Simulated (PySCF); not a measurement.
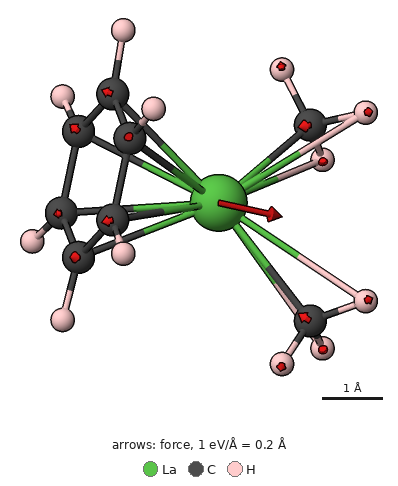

Starting geometry of C$_{8}$H$_{12}$La (charge +1) with the computed forces as red arrows. Style: ball-and-stick. Shown at a tilt.

The calculation used PySCF, RKS BP86, La lcecp-1-SVP with ECP46, C def2-SVP, H def2-SVP; non-relativistic Hamiltonian with scalar-relativistic core potentials; density fitting.

Input file:
```
mol = gto.M(atom='''
La     0.00000     0.00000    -0.50909
C      1.22110     0.70500     1.77001
C      0.00000     1.41000     1.77001
C     -1.22110     0.70500     1.77001
C     -1.22110    -0.70500     1.77001
C     -0.00000    -1.41000     1.77001
C      1.22110    -0.70500     1.77001
H      2.16510     1.25000     1.82001
H      0.00000     2.50000     1.82001
H     -2.16510     1.25000     1.82001
H     -2.16510    -1.25000     1.82001
H     -0.00000    -2.50000     1.82001
H      2.16510    -1.25000     1.82001
C      1.89860     0.00000    -2.20539
H      1.82710     0.89000    -2.83069
H      2.85420    -0.00000    -1.68109
H      1.82710    -0.89000    -2.83069
C     -1.89860     0.00000    -2.20539
H     -1.82710    -0.89000    -2.83069
H     -2.85420     0.00000    -1.68109
H     -1.82710     0.89000    -2.83069''',
    basis={'La': 'lcecp-1-SVP', 'C': 'def2-SVP', 'H': 'def2-SVP'},
    ecp={'La': 'lcecp-1-SVP'},
    charge=1, spin=0)
mf = dft.RKS(mol, xc='B88,P86')
mf.grids.atom_grid = (50, 194)  # f atoms: at least (60, 302), unpruned
mf = mf.density_fit()  # La AutoAux, C def2-universal-JKFIT, H def2-universal-JKFIT
mf.conv_tol = 1e-08; mf.max_cycle = 55
mf.kernel(dm0)
# quasi-Newton relaxation in Cartesian coordinates to a largest gradient under 0.00045 Eh/bohr, steps kept in the point group
```

Launched with:
```bash
OMP_NUM_THREADS=4 python run.py
```

Is this structure relaxed? If not, where do the atoms go?

Answer. It isn't relaxed: the largest force vector, on La1, is 5.99 eV/Å. The final displacements follow the starting forces only in part (cosine between the two patterns 0.51). La1 moves most after the best rigid fit: 0.45 Å. Largest moves by element: La 0.45 Å, H 0.26 Å, C 0.19 Å. Among the contacts that change: La1–C2 2.680 → 3.237 Å, La1–C3 2.680 → 3.226 Å, La1–C14 2.546 → 2.434 Å, La1–H15 3.085 → 3.005 Å. Bond angles that change, for instance: La1–C14–H16 109.5° → 117.7°, La1–C4–H10 124.4° → 117.3°, H15–C14–H17 109.5° → 105.3°. The energy falls by 33.1 kcal/mol in 15 geometry steps. Largest force component: 6 eV/Å at the start, 0.01 eV/Å at the end. Cost: 2.9 min on 4 threads of Arm Neoverse V2, on a shared host, peak memory 2.9 GiB.
